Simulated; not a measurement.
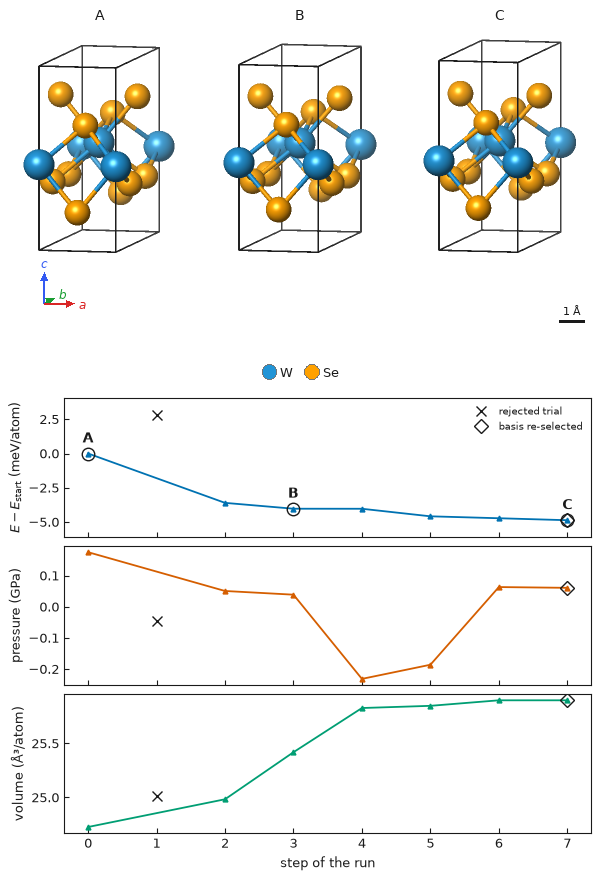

Frames of a relaxation of a crystal of WSe₃ (a generated structure, set up in Pmmn) (coarse preliminary run), marked on the history of the run. Style: ball-and-stick. Shown: the cell of the calculation, slightly off an axis.

Computed with an electronic-structure code, DFT PBE, scalar-relativistic, plane waves, PAW. Settings: plane-wave cutoff 420 eV; k-point mesh 6 × 2 × 2; occupations gaussian; smearing width 0.1 eV; no spin polarisation; cell and atoms relaxed; force threshold 0.04 eV/Å; at most 70 steps.

### Describe the path.

The largest moves relative to the cell, 0.14 Å, are those of Se atoms. Largest moves by element: Se 0.14 Å, W 0.06 Å. The drawn cell changes as follows: a 3.263 → 3.343 Å (+2.5 %), b 7.914 → 7.857 Å (−0.7 %), c 7.660 → 7.888 Å (+3.0 %); the volume changes by +4.7 %. Some distances before and after: Se–W 2.651 → 2.646 Å. Among the angles between lasting bonds that change: W–Se–W 76.0° → 78.3°, W–Se–W 79.7° → 82.0°. The space group stays Pmmn (No. 59). After 5 accepted moves (7 points after the start) the energy has fallen by 4.9 meV per atom. Largest force component: 0.082 eV/Å at the start, 0.012 eV/Å at the end. Pressure: 0.18 GPa at the start and 0.06 GPa at the end. The line search rejected the trial step at point 1 of the run, counted from 0. At 1 point the geometry stayed and the basis and grid were re-selected for the new cell (energy shift of 0.1 meV per atom at most each time). Energy changes below include the shifts from bases selected anew. From step 0 to 3: Se atoms move most (0.11 Å), volume +2.8 %, energy −4.0 meV per atom. From step 3 to 7: Se atoms move most (0.03 Å), volume +1.9 %, energy −0.8 meV per atom.

```tsv
step	E − E(0), meV/atom	largest force component, eV/Å	pressure, GPa	volume, Å³/atom	note
0	0.00	0.0820	0.18	24.727	
1	2.84	0.3912	-0.05	25.012	rejected
2	-3.60	0.0685	0.05	24.983	
3	-4.03	0.1270	0.04	25.419	
4	-4.03	0.2816	-0.23	25.828	
5	-4.58	0.0763	-0.19	25.848	
6	-4.72	0.0116	0.06	25.899	
7	-4.87	0.0117	0.06	25.899	same geometry, new basis
```

Limits of the set-up: the k-point mesh may be coarse for a cell with partly filled bands.

Time and hardware: the PBE cell relaxation behind this (8 atoms in its input) took 95 s of wall time on one thread of Arm Neoverse V2, with a peak memory of 0.54 GiB. Launch command: `dft run input.yaml --threads 1 --pin off --max-ram 2560MiB --backend cpu --events-out ev --progress --plain --runs-dir out`. The host was shared, so the time is rough. The program was a development build.
